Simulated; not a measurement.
# CdSb2C: how the settings move a single-point run

Question: which choices in the input matter for CdSb2C? The cell is built on a prototype (ordering on zincblende) and needn't be the phase found in nature.

Program: an electronic-structure code. Level of theory: reference: DFT, HSE06, plane waves, PAW. These are calculated values, not measurements.

1 further run of the same task is left out (for a known fault of the program).

## Step 1: Starting point

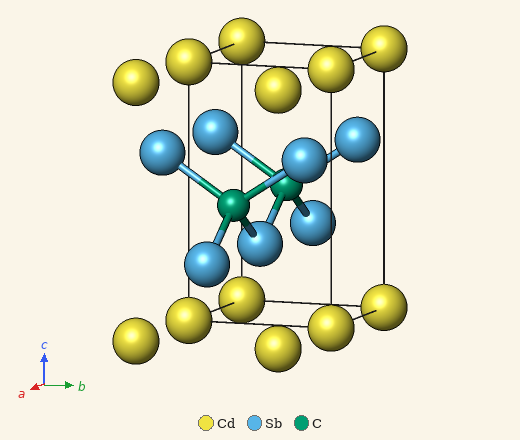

The starting structure, seen slightly off an axis (cadmium yellow, antimony blue, carbon teal). 2×1×1 cells are drawn. Atoms on the faces are drawn again on the opposite ones.

Structure file:

```
Cd Sb C
1.0
     3.83343    0.00000    0.00000
     0.00000    3.83343    0.00000
     0.00000    0.00000    6.60354
Cd Sb C
1 2 1
Direct
  0.00000 0.00000 0.00000
  0.00000 0.50000 0.31140
  0.50000 0.00000 0.68860
  0.50000 0.50000 0.50000
```

## Step 2: The reference run

input.yaml reads:

```yaml
crystal:
  lattice:
    - [3.8334338938, 0.0, 0.0]
    - [0.0, 3.8334338938, 0.0]
    - [0.0, 0.0, 6.6035399915]
  atoms:
    - { symbol: Cd, position: [0.0, 0.0, 0.0] }
    - { symbol: Sb, position: [0.0, 0.5, 0.311403771] }
    - { symbol: C, position: [0.5, 0.5, 0.5] }
    - { symbol: Sb, position: [0.5, 0.0, 0.688596229] }
kpoints:
  mp_grid: { grid: [4, 4, 2] }
hamiltonian:
  xc: hse06
scf:
  occupations: { method: fermi_dirac, width: 0.02 }
  n_extra_bands: 5
output:
  forces: true
  stress: true
  eigenvalues: true
  write_density: true
  write_potential: true
  elf: true
  volumetric_format: npy
```

Started as:

```
$ dft run input.yaml --threads 4 --pin off --max-ram 3686MiB --backend cpu --events-out ev --progress --plain --runs-dir out
```

The program printed, cut to the lines that bear on the results:

```text
Warning: output.stress: scf.convergence.dr2_threshold = 1e-7 eV (the SCF's general default) is looser than the 4e-10 eV advised for a printed stress (1e-10 eV for each atom of the cell: 4). What an SCF threshold leaves in a stress goes as its square root, and in the free energy as the [...]
Warning: output.stress: scf.exx.energy_threshold = 1e-6 eV is looser than the 4e-8 eV advised for a stress under a hybrid functional (1e-8 eV for each atom of the cell: 4). Every SCF of the exchange loop can meet its threshold on dr2 while the loop round them stops early: no threshold on [...]
Warning: RAYON_NUM_THREADS=4 ignored (pool sized by the plan → 4); use --threads N
scf.n_extra_bands = 5 over 27 filled bands (N_el = 54.0): the run solves 32 bands
[...]
Pseudopotentials: kind: paw
Pseudopotential: Cd, paw, valence charge 20, recommended cutoff 420 eV (normal), Cd.paw
Pseudopotential: Sb, paw, valence charge 15, recommended cutoff 420 eV (normal), Sb.paw
Pseudopotential: C, paw, valence charge 4, recommended cutoff 420 eV (normal), C.paw
Functional definition: HSE06
[...]
Crystal: 4 atoms, lattice volume = 97.040 Å³
Basis set: ecut = 420 eV, 1871 PW (Γ), exchange–correlation on 54×54×90 points (8 copies of the dense FFT grid, shifted against one another)
Bands: 32, of which v1, the nominal top of the filled ones, is band 27 counted from 1 (26 counted from 0)
Symmetry: 8 space group operations
Space group: P-4m2 (ITA 115), of the structure as read, at distance tolerance 4.6e-5 Å
k-points: 12 of 32
[...]
SCF iter   1: F=—  HF=-21471.291716 eV  |F-HF|=—  |Δ(HF+E_count)|=         —  Δρ=5.33e-3  dr2=3.23e-2  ethr=1.77e-3  ⟨swp⟩=6.8  Hψ=1542  notcnv=0
[...]
Frozen-core exchange: fock
[...]
SCF 2 stopped early in 6 iterations: F = -21483.229015 eV  dr2 = 9.28e-7
[...]
hybrid outer 1: dexx = +1.332e-2 eV, tail = 8.41e-5 eV
[...]
Frozen-core exchange: fock
[...]
hybrid outer 2: dexx = +1.190e-6 eV, tail = 3.90e-8 eV, Δε = 4.94e-3 eV (about 1.49e-4 eV left of the loop's levels), ΔF = 1.10e-2 eV/Å (tail 1.55e-3)
[...]
Frozen-core exchange: fock
[...]
SCF iter   2: F=-21483.228844 eV  HF=-21483.228844 eV  |F-HF|=2.00e-10  |Δ(HF+E_count)|=  5.82e-11  Δρ=1.04e-6  dr2=3.68e-10  ethr=7.25e-12  ⟨swp⟩=3.8  Hψ=905  notcnv=0  defer=2
[...]
hybrid outer 3: dexx = +9.921e-10 eV, tail = 8.85e-10 eV, Δε = 2.79e-4 eV (about 5.56e-5 eV left of the loop's levels), ΔF = 1.20e-5 eV/Å (tail 1.59e-4)
hybrid SCF converged: 3 outer / 14 inner (+9 warm-up), last move |dexx| = 9.92e-10 eV, tail = 8.85e-10 eV
Stability not checked: this state was not tested for a lower state beside it, because the functional holds exact exchange (a hybrid, or Hartree-Fock), whose exchange loop this test does not read (fock_operator; see scf.lower_state_search)
Free energy (F): -21483.228844 eV
Frozen-core exchange: fock
[...]
E sigma→0 (E₀):  -21483.227962 eV
Entropy (-TS):   -0.001764 eV (-0.441 meV/atom)
Fermi energy:    10.577726 eV
[...]
--- Forces (eV/Å), atoms counted from 1 ---
  atom   1  Cd    -0.00000000     0.00000000     0.00000000
  atom   2  Sb     0.00000000     0.00000000     0.74331199
  atom   3  C     -0.00000000     0.00000000     0.00000000
  atom   4  Sb    -0.00000000     0.00000000    -0.74331199
[...]
--- Stress (GPa, compression-positive) ---
       -0.483136       0.000000      -0.000000
        0.000000      -0.483136       0.000000
       -0.000000       0.000000      -1.238445
  P = ⅓ Tr σ = -0.7349 GPa (-7.349 kbar)
--- Band table (eV; the first three rows and the last of 12) ---
[...]
```

Run time: 33 s. Hardware: 4 threads of Arm Neoverse N1, shared host; peak memory 1.3 GiB.

## Step 3: Changing settings: mp_grid.grid [4, 4, 4], xc pbe

input.yaml: that of step 2 with these lines changed.

```diff
@@ -11,5 +11,5 @@
 kpoints:
-  mp_grid: { grid: [4, 4, 2] }
+  mp_grid: { grid: [4, 4, 4] }
 hamiltonian:
-  xc: hse06
+  xc: pbe
 scf:
@@ -21,5 +21 @@
   eigenvalues: true
-  write_density: true
-  write_potential: true
-  elf: true
-  volumetric_format: npy
```

Started as:

```
$ dft run input.yaml --threads 4 --pin off --max-ram 3686MiB --backend cpu --events-out ev --progress --plain --runs-dir out
```

The program printed, cut to the lines that bear on the results:

```text
Warning: RAYON_NUM_THREADS=4 ignored (pool sized by the plan → 4); use --threads N
scf.n_extra_bands = 5 over 27 filled bands (N_el = 54.0): the run solves 32 bands
[...]
[... 4 set-up lines as earlier in the session ...]
Functional definition: PBE
[...]
Crystal: 4 atoms, lattice volume = 97.040 Å³
Basis set: ecut = 420 eV, 1871 PW (Γ), exchange–correlation on 54×54×90 points (8 copies of the dense FFT grid, shifted against one another)
Bands: 32, of which v1, the nominal top of the filled ones, is band 27 counted from 1 (26 counted from 0)
[... 2 set-up lines as earlier in the session ...]
k-points: 18 of 64 (time reversal used)
[...]
SCF iter   1: F=—  HF=-21471.333721 eV  |F-HF|=—  |Δ(HF+E_count)|=         —  Δρ=5.60e-3  dr2=3.48e-2  ethr=1.77e-3  ⟨swp⟩=6.5  Hψ=2447  notcnv=0
[...]
SCF iter   7: F=-21471.325289 eV  HF=-21471.325289 eV  |F-HF|=1.01e-8  |Δ(HF+E_count)|=   2.37e-7  Δρ=4.13e-6  dr2=3.00e-8  ethr=1.85e-10  ⟨swp⟩=7.0  Hψ=2358  notcnv=0
[...]
SCF converged after 7 iterations
Free energy (F): -21471.325289 eV
[...]
E sigma→0 (E₀):  -21471.324143 eV
Entropy (-TS):   -0.002292 eV (-0.573 meV/atom)
Fermi energy:    10.541068 eV
[...]
--- Forces (eV/Å), atoms counted from 1 ---
  atom   1  Cd    -0.00000000     0.00000000     0.00000000
  atom   2  Sb    -0.00000000     0.00000000     0.57046783
  atom   3  C      0.00000000     0.00000000     0.00000000
  atom   4  Sb     0.00000000     0.00000000    -0.57046783
[...]
--- Stress (GPa, compression-positive) ---
        1.379502       0.000000      -0.000000
        0.000000       1.379502       0.000000
       -0.000000       0.000000       1.572190
  P = ⅓ Tr σ = 1.4437 GPa (14.437 kbar)
--- Band table (eV; the first three rows and the last of 18) ---
[...]
```

Run time: 2.4 s. Hardware: 4 threads of Arm Neoverse N1, shared host; peak memory 0.37 GiB.

After a change of functional the difference of the totals has no physical meaning; the pressure goes from -0.7 to 1.4 GPa and the largest force goes from 0.74 to 0.57 eV/Å. The k-point mesh changed too.

## Step 4: Changing settings: mp_grid.grid [4, 4, 4], xc pbe, accuracy low

input.yaml: that of step 2 with these lines changed.

```diff
@@ -11,5 +11,5 @@
 kpoints:
-  mp_grid: { grid: [4, 4, 2] }
+  mp_grid: { grid: [4, 4, 4] }
 hamiltonian:
-  xc: hse06
+  xc: pbe
 scf:
@@ -21,5 +21,2 @@
   eigenvalues: true
-  write_density: true
-  write_potential: true
-  elf: true
-  volumetric_format: npy
+accuracy: low
```

Started as:

```
$ dft run input.yaml --threads 4 --pin off --max-ram 3686MiB --backend cpu --events-out ev --progress --plain --runs-dir out
```

The program printed, cut to the lines that bear on the results:

```text
Warning: RAYON_NUM_THREADS=4 ignored (pool sized by the plan → 4); use --threads N
scf.n_extra_bands = 5 over 27 filled bands (N_el = 54.0): the run solves 32 bands
[...]
[... 5 set-up lines as earlier in the session ...]
[...]
Crystal: 4 atoms, lattice volume = 97.040 Å³
Basis set: ecut = 420 eV, 1871 PW (Γ), exchange–correlation on 54×54×90 points (8 copies of the dense FFT grid, shifted against one another)
Bands: 32, of which v1, the nominal top of the filled ones, is band 27 counted from 1 (26 counted from 0)
[... 2 set-up lines as earlier in the session ...]
k-points: 18 of 64 (time reversal used)
[...]
SCF iter   1: F=—  HF=-21471.333721 eV  |F-HF|=—  |Δ(HF+E_count)|=         —  Δρ=5.60e-3  dr2=3.48e-2  ethr=1.77e-3  ⟨swp⟩=6.5  Hψ=2447  notcnv=0
[...]
SCF iter   7: F=-21471.325289 eV  HF=-21471.325289 eV  |F-HF|=1.01e-8  |Δ(HF+E_count)|=   2.37e-7  Δρ=4.13e-6  dr2=3.00e-8  ethr=1.85e-10  ⟨swp⟩=7.0  Hψ=2358  notcnv=0
[...]
SCF converged after 7 iterations
Free energy (F): -21471.325289 eV
[...]
E sigma→0 (E₀):  -21471.324143 eV
Entropy (-TS):   -0.002292 eV (-0.573 meV/atom)
Fermi energy:    10.541068 eV
[...]
--- Forces (eV/Å), atoms counted from 1 ---
  atom   1  Cd    -0.00000000     0.00000000     0.00000000
  atom   2  Sb    -0.00000000     0.00000000     0.57046783
  atom   3  C      0.00000000     0.00000000     0.00000000
  atom   4  Sb     0.00000000     0.00000000    -0.57046783
[...]
--- Stress (GPa, compression-positive) ---
        1.379502       0.000000      -0.000000
        0.000000       1.379502       0.000000
       -0.000000       0.000000       1.572190
  P = ⅓ Tr σ = 1.4437 GPa (14.437 kbar)
--- Band table (eV; the first three rows and the last of 18) ---
[...]
```

It took 2.4 s on 4 threads of Arm Neoverse N1, shared host; peak memory 0.37 GiB.

After a change of functional the difference of the totals has no physical meaning; the pressure goes from -0.7 to 1.4 GPa and the largest force goes from 0.74 to 0.57 eV/Å. The k-point mesh and accuracy level changed too.

## Step 5: Variant: exchange pbe, correlation pbe, coeff 0.35, omega 0.5

input.yaml: that of step 2 with these lines changed.

```diff
@@ -13,3 +13,3 @@
 hamiltonian:
-  xc: hse06
+  xc: { exchange: pbe, correlation: pbe, exx: { coeff: 0.35, omega: 0.5 } }
 scf:
@@ -21,5 +21 @@
   eigenvalues: true
-  write_density: true
-  write_potential: true
-  elf: true
-  volumetric_format: npy
```

Started as:

```
$ dft run input.yaml --threads 4 --pin off --max-ram 3686MiB --backend cpu --events-out ev --progress --plain --runs-dir out
```

The program printed, cut to the lines that bear on the results:

```text
Warning: output.stress: scf.convergence.dr2_threshold = 1e-7 eV (the SCF's general default) is looser than the 4e-10 eV advised for a printed stress (1e-10 eV for each atom of the cell: 4). What an SCF threshold leaves in a stress goes as its square root, and in the free energy as the [...]
Warning: output.stress: scf.exx.energy_threshold = 1e-6 eV is looser than the 4e-8 eV advised for a stress under a hybrid functional (1e-8 eV for each atom of the cell: 4). Every SCF of the exchange loop can meet its threshold on dr2 while the loop round them stops early: no threshold on [...]
Warning: RAYON_NUM_THREADS=4 ignored (pool sized by the plan → 4); use --threads N
scf.n_extra_bands = 5 over 27 filled bands (N_el = 54.0): the run solves 32 bands
[...]
[... 4 set-up lines as earlier in the session ...]
Functional definition: unnamed
[...]
Crystal: 4 atoms, lattice volume = 97.040 Å³
[...]
hybrid outer 3: dexx = +3.662e-9 eV, tail = 7.12e-10 eV, Δε = 4.18e-4 eV (about 3.94e-5 eV left of the loop's levels), ΔF = 2.06e-4 eV/Å (tail 1.66e-4)
hybrid SCF converged: 3 outer / 18 inner (+9 warm-up), last move |dexx| = 3.66e-9 eV, tail = 7.12e-10 eV
Stability not checked: this state was not tested for a lower state beside it, because the functional holds exact exchange (a hybrid, or Hartree-Fock), whose exchange loop this test does not read (fock_operator; see scf.lower_state_search)
Free energy (F): -21487.747042 eV
Frozen-core exchange: fock
[...]
E sigma→0 (E₀):  -21487.745953 eV
Entropy (-TS):   -0.002178 eV (-0.544 meV/atom)
Fermi energy:    10.555623 eV
[...]
--- Forces (eV/Å), atoms counted from 1 ---
  atom   1  Cd    -0.00000000     0.00000000     0.00000000
  atom   2  Sb    -0.00000000     0.00000000     0.77041216
  atom   3  C      0.00000000     0.00000000     0.00000000
  atom   4  Sb     0.00000000     0.00000000    -0.77041216
[...]
--- Stress (GPa, compression-positive) ---
       -0.193889       0.000000       0.000000
        0.000000      -0.193889       0.000000
        0.000000       0.000000      -0.661073
  P = ⅓ Tr σ = -0.3496 GPa (-3.496 kbar)
--- Band table (eV; the first three rows and the last of 12) ---
[...]
```

It took 34 s on 4 threads of Arm Neoverse N1, shared host; peak memory 1.3 GiB.

After a change of functional the difference of the totals has no physical meaning; the pressure goes from -0.7 to -0.3 GPa and the largest force goes from 0.74 to 0.77 eV/Å.

## Step 6: Variant: occupations.width 0.05

input.yaml: that of step 2 with these lines changed.

```diff
@@ -15,3 +15,3 @@
 scf:
-  occupations: { method: fermi_dirac, width: 0.02 }
+  occupations: { method: fermi_dirac, width: 0.05 }
   n_extra_bands: 5
@@ -21,5 +21 @@
   eigenvalues: true
-  write_density: true
-  write_potential: true
-  elf: true
-  volumetric_format: npy
```

Started as:

```
$ dft run input.yaml --threads 4 --pin off --max-ram 3686MiB --backend cpu --events-out ev --progress --plain --runs-dir out
```

The program printed, cut to the lines that bear on the results:

```text
Warning: output.stress: scf.convergence.dr2_threshold = 1e-7 eV (the SCF's general default) is looser than the 4e-10 eV advised for a printed stress (1e-10 eV for each atom of the cell: 4). What an SCF threshold leaves in a stress goes as its square root, and in the free energy as the [...]
Warning: output.stress: scf.exx.energy_threshold = 1e-6 eV is looser than the 4e-8 eV advised for a stress under a hybrid functional (1e-8 eV for each atom of the cell: 4). Every SCF of the exchange loop can meet its threshold on dr2 while the loop round them stops early: no threshold on [...]
Warning: RAYON_NUM_THREADS=4 ignored (pool sized by the plan → 4); use --threads N
scf.n_extra_bands = 5 over 27 filled bands (N_el = 54.0): the run solves 32 bands
[...]
[... 5 set-up lines as earlier in the session ...]
[...]
Crystal: 4 atoms, lattice volume = 97.040 Å³
[...]
hybrid outer 3: dexx = +9.150e-10 eV, tail = 1.58e-10 eV, Δε = 2.20e-4 eV (about 1.90e-5 eV left of the loop's levels), ΔF = 3.12e-5 eV/Å (tail 6.16e-5)
hybrid SCF converged: 3 outer / 19 inner (+10 warm-up), last move |dexx| = 9.15e-10 eV, tail = 1.58e-10 eV
Stability not checked: this state was not tested for a lower state beside it, because the functional holds exact exchange (a hybrid, or Hartree-Fock), whose exchange loop this test does not read (fock_operator; see scf.lower_state_search)
Free energy (F): -21483.232232 eV
Frozen-core exchange: fock
[...]
E sigma→0 (E₀):  -21483.228511 eV
Entropy (-TS):   -0.007443 eV (-1.861 meV/atom)
Fermi energy:    10.564004 eV
[...]
--- Forces (eV/Å), atoms counted from 1 ---
  atom   1  Cd    -0.00000000     0.00000000     0.00000000
  atom   2  Sb    -0.00000000     0.00000000     0.75028174
  atom   3  C     -0.00000000     0.00000000     0.00000000
  atom   4  Sb     0.00000000     0.00000000    -0.75028174
[...]
--- Stress (GPa, compression-positive) ---
       -0.553104       0.000000       0.000000
        0.000000      -0.553104       0.000000
        0.000000       0.000000      -1.098357
  P = ⅓ Tr σ = -0.7349 GPa (-7.349 kbar)
--- Band table (eV; the first three rows and the last of 12) ---
[...]
```

It took 33 s on 4 threads of Arm Neoverse N1, shared host; peak memory 1.3 GiB.

Changing the smearing leaves the energy as it was (-0.1 meV/atom).

## Step 7: Side by side

| run | ending | energy change | pressure (GPa) | gap (eV) | force (eV/Å) | cycles | time |
| --- | --- | --- | --- | --- | --- | --- | --- |
| reference | converged | 0 | -0.7 | 0.00 | 0.74 | 23 | 33 s |
| 1: mp_grid.grid [4, 4, 4], xc pbe | converged | not comparable | 1.4 | 0.00 | 0.57 | 7 | 2.4 s |
| 2: mp_grid.grid [4, 4, 4], xc pbe, accuracy low | converged | not comparable | 1.4 | 0.00 | 0.57 | 7 | 2.4 s |
| 3: exchange pbe, correlation pbe, coeff 0.35, omega 0.5 | converged | not comparable | -0.3 | 0.00 | 0.77 | 27 | 34 s |
| 4: occupations.width 0.05 | converged | -0.1 meV/atom (σ→0) | -0.7 | 0.00 | 0.75 | 29 | 33 s |

Times don't compare one to one where runs were asked for different outputs or read a saved state (see the inputs); cycles may leave out searches for a lower state.

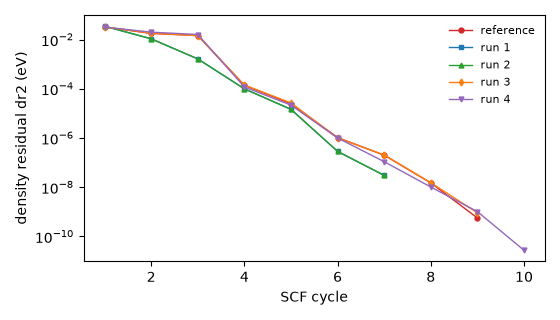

Residual by cycle in the longest SCF loop of each run; runs are numbered as in the table.

**Reading.** «occupations.width 0.05» moves the energy by -0.1 meV/atom. Of the variants the dearest is «exchange pbe, correlation pbe, coeff 0.35, omega 0.5» (34 s), the cheapest «mp_grid.grid [4, 4, 4], xc pbe» (2.4 s), on a shared host.
